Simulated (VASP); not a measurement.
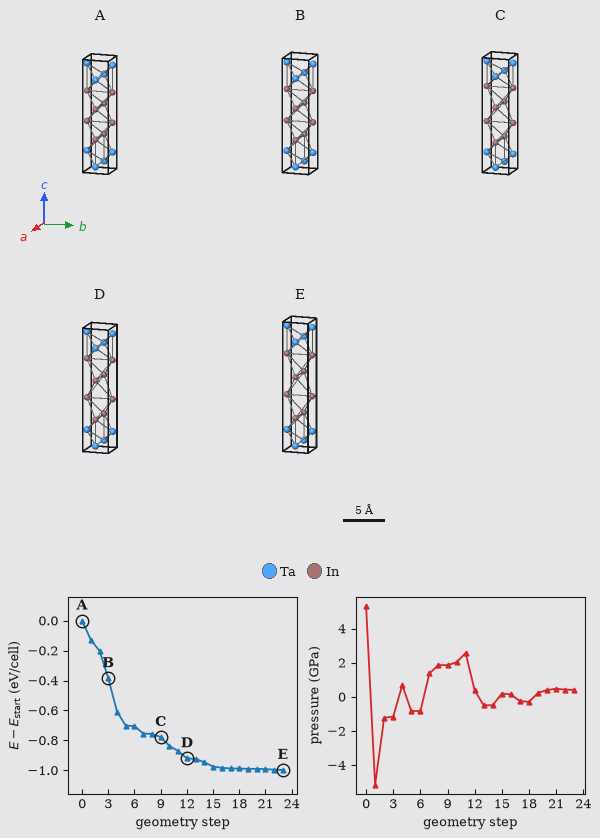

Frames of a relaxation of a crystal of TaIn (a generated structure, set up in P4/nmm), marked on the history of the run. Style: ball-and-stick. Shown: the cell of the calculation, slightly off an axis.

The run lets cell and atoms move.

The calculation used Kohn-Sham DFT of a periodic cell, PBE, VASP PAW PBE potentials, recommended in VASP 6.6.1.

The input:
```
PREC = Normal
ENCUT = 520
EDIFF = 1E-4
ISMEAR = 0
SIGMA = 0.15
LREAL = F
LASPH = T
NELM = 60
ALGO = Fast
ISIF = 3
LWAVE = F
LCHARG = F
GGA = PE
IBRION = 2
NSW = 24
EDIFFG = -0.08
```

Run as
```bash
cat potpaw_PBE.64/Ta_pv/POTCAR potpaw_PBE.64/In_d/POTCAR > POTCAR
mpirun -np 1 vasp_std > vasp.out
```

> Describe the path.

The relaxation stopped without meeting its thresholds, so the last structure isn't shown to be converged. The largest moves relative to the cell, 0.59 Å, are those of In atoms. Largest moves by element: In 0.59 Å, Ta 0.38 Å. The drawn cell changes as follows: a = b 3.350 → 3.301 Å (−1.5 %), c 14.330 → 16.441 Å (+14.7 %); the volume changes by +11.4 %. Among the contacts that change: In–In 3.067 → 3.547 Å, In–In 3.031 → 3.449 Å, In–Ta 3.482 → 3.543 Å, In–In 3.350 → 3.301 Å. The space group stays P4/nmm (No. 129). The energy falls by 0.998 eV per cell of the calculation in 23 geometry steps. Largest force component: 1 eV/Å at the start, 0.091 eV/Å at the end. The pressure goes from 5.34 to 0.41 GPa. The volume changes by over a tenth within one run on a fixed set of plane waves, so the end point should be relaxed again from the new cell. From step 0 to 3: In atoms move most (0.09 Å), volume +6.4 %, energy −0.385 eV per cell of the calculation. From step 3 to 9: In atoms move most (0.32 Å), volume +1.2 %, energy −0.393 eV per cell of the calculation. From step 9 to 12: In atoms move most (0.11 Å), volume +2.3 %, energy −0.142 eV per cell of the calculation. From step 12 to 23: Ta atoms move most (0.10 Å), volume +1.1 %, energy −77.2 meV per cell of the calculation.

```json
{"step": "0", "E − E(0), meV/atom": "0.00", "largest force component, eV/Å": "1.0148", "pressure, GPa": "5.34", "volume, Å³/atom": "20.102"}
{"step": "1", "E − E(0), meV/atom": "-16.13", "largest force component, eV/Å": "1.0186", "pressure, GPa": "-5.16", "volume, Å³/atom": "22.114"}
{"step": "2", "E − E(0), meV/atom": "-25.21", "largest force component, eV/Å": "1.0143", "pressure, GPa": "-1.23", "volume, Å³/atom": "21.333"}
{"step": "3", "E − E(0), meV/atom": "-48.14", "largest force component, eV/Å": "0.8434", "pressure, GPa": "-1.16", "volume, Å³/atom": "21.392"}
{"step": "4", "E − E(0), meV/atom": "-75.97", "largest force component, eV/Å": "0.9034", "pressure, GPa": "0.69", "volume, Å³/atom": "21.564"}
{"step": "5", "E − E(0), meV/atom": "-87.73", "largest force component, eV/Å": "0.2888", "pressure, GPa": "-0.83", "volume, Å³/atom": "22.066"}
{"step": "6", "E − E(0), meV/atom": "-88.05", "largest force component, eV/Å": "0.2809", "pressure, GPa": "-0.83", "volume, Å³/atom": "22.145"}
{"step": "7", "E − E(0), meV/atom": "-94.30", "largest force component, eV/Å": "0.2472", "pressure, GPa": "1.37", "volume, Å³/atom": "21.725"}
{"step": "8", "E − E(0), meV/atom": "-94.60", "largest force component, eV/Å": "0.2385", "pressure, GPa": "1.86", "volume, Å³/atom": "21.651"}
{"step": "9", "E − E(0), meV/atom": "-97.29", "largest force component, eV/Å": "0.2253", "pressure, GPa": "1.85", "volume, Å³/atom": "21.656"}
{"step": "10", "E − E(0), meV/atom": "-104.57", "largest force component, eV/Å": "0.3249", "pressure, GPa": "2.03", "volume, Å³/atom": "21.666"}
{"step": "11", "E − E(0), meV/atom": "-108.94", "largest force component, eV/Å": "0.5338", "pressure, GPa": "2.57", "volume, Å³/atom": "21.657"}
{"step": "12", "E − E(0), meV/atom": "-115.05", "largest force component, eV/Å": "0.6113", "pressure, GPa": "0.38", "volume, Å³/atom": "22.144"}
{"step": "13", "E − E(0), meV/atom": "-115.50", "largest force component, eV/Å": "0.6631", "pressure, GPa": "-0.50", "volume, Å³/atom": "22.377"}
{"step": "14", "E − E(0), meV/atom": "-118.32", "largest force component, eV/Å": "0.5125", "pressure, GPa": "-0.49", "volume, Å³/atom": "22.368"}
{"step": "15", "E − E(0), meV/atom": "-121.89", "largest force component, eV/Å": "0.3416", "pressure, GPa": "0.19", "volume, Å³/atom": "22.342"}
{"step": "16", "E − E(0), meV/atom": "-122.93", "largest force component, eV/Å": "0.1960", "pressure, GPa": "0.14", "volume, Å³/atom": "22.403"}
{"step": "17", "E − E(0), meV/atom": "-123.47", "largest force component, eV/Å": "0.1074", "pressure, GPa": "-0.25", "volume, Å³/atom": "22.507"}
{"step": "18", "E − E(0), meV/atom": "-123.49", "largest force component, eV/Å": "0.1085", "pressure, GPa": "-0.30", "volume, Å³/atom": "22.489"}
{"step": "19", "E − E(0), meV/atom": "-123.80", "largest force component, eV/Å": "0.0760", "pressure, GPa": "0.23", "volume, Å³/atom": "22.387"}
{"step": "20", "E − E(0), meV/atom": "-123.80", "largest force component, eV/Å": "0.0893", "pressure, GPa": "0.40", "volume, Å³/atom": "22.353"}
{"step": "21", "E − E(0), meV/atom": "-124.03", "largest force component, eV/Å": "0.0766", "pressure, GPa": "0.47", "volume, Å³/atom": "22.358"}
{"step": "22", "E − E(0), meV/atom": "-124.50", "largest force component, eV/Å": "0.0473", "pressure, GPa": "0.42", "volume, Å³/atom": "22.369"}
{"step": "23", "E − E(0), meV/atom": "-124.70", "largest force component, eV/Å": "0.0911", "pressure, GPa": "0.41", "volume, Å³/atom": "22.388"}
```

Limits of the set-up: the k-point mesh is coarse for a cell with partly filled bands.

Run time: the PBE cell relaxation behind this (8 atoms in its input) lasted 17 min of wall time on one MPI rank of Intel Xeon Platinum 8259CL (Skylake/Cascade Lake). The host was shared with other jobs, which can slow a run.
